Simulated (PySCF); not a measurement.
**C$_{7}$H$_{13}$NOSi (SMILES CC(C)N[SiH2]c1ccco1): density, localisation and related maps**

```csv
atom,x (Å),y (Å),z (Å)
C,-2.5373,0.6438,-0.6567
C,-1.4861,-0.1930,0.0750
C,-2.0947,-1.4896,0.6072
N,-0.8835,0.5447,1.1654
Si,0.5385,1.4949,1.0552
C,1.7831,0.4499,0.1217
C,2.5332,0.6746,-1.0012
C,3.2968,-0.4924,-1.2262
C,2.9602,-1.3481,-0.2222
O,2.0544,-0.7907,0.5911
H,-3.3453,0.9098,0.0230
H,-2.0883,1.5589,-1.0355
H,-2.9554,0.0864,-1.4909
H,-0.6818,-0.4402,-0.6257
H,-2.4841,-2.0908,-0.2104
H,-1.3371,-2.0626,1.1354
H,-2.9081,-1.2704,1.2966
H,-1.5682,0.7837,1.8676
H,0.4463,2.7656,0.3119
H,0.9372,1.7392,2.4420
H,2.5338,1.5688,-1.5910
H,3.9944,-0.6727,-2.0187
H,3.2874,-2.3428,0.0105
```

Geometry: GFN2-xTB.

Level of theory: PySCF, PBE0/pcSseg-1, SCF density, gas phase, non-relativistic.

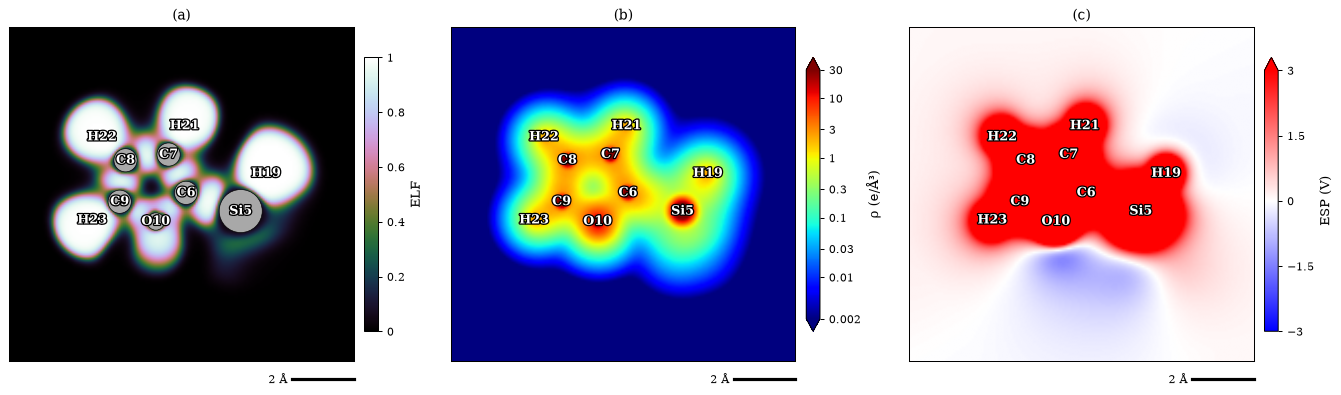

Figure 1. (a) electron localisation function; (b) electron density; (c) electrostatic potential on the plane of atoms C7, C8 and H22. Grey discs cover the atomic cores in the ELF map.

> What does the map show?

- The section cuts through Si, C, O and H sites.
- C–O (1.34 Å): ρ at the midpoint is about 2.4 e/Å³; the ELF peaks at about 0.90 between the atoms; a shared but strongly polarised pair.
- C–C (1.36 Å): the density is about 2.2 e/Å³ at the midpoint; the ELF peaks at about 0.95 between the atoms: localised, covalent bonding.
- C–Si (1.87 Å): ρ is about 0.95 e/Å³ halfway; the ELF peaks at about 1 between the atoms (a covalent bond).
- C–C (1.41 Å): ρ is about 2 e/Å³ halfway; the ELF peaks at about 0.95 between the atoms; a covalent bond.
- The ELF also peaks beside O10, away from the bonds: lone-pair regions.
- In this plane, outside the dense part of the molecule, the potential is most negative (−1.4 V) near O10.

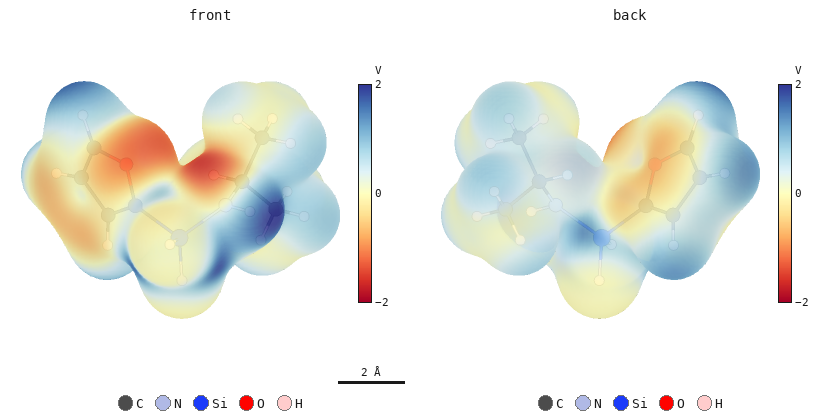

Figure 2. The molecular electrostatic potential painted on the density surface at 0.004 e/bohr³, seen from the front and from behind; the colour scale runs from red (negative) to blue (positive).

> Where is the surface potential most negative and most positive?

The most negative region (about −1.4 V) lies over N4, the most positive (about +1.9 V) over H18. N4 is a likely acceptor of a hydrogen bond.

> What dipole moment does the calculation give?

Its dipole moment is 0.98 D.

The PBE0/pcSseg-1 NMR shielding run behind this (23 atoms in its input) took 96 s of wall time on one thread of Arm Neoverse V1, with a peak memory of 1.1 GiB. The host was shared, so the time is rough.
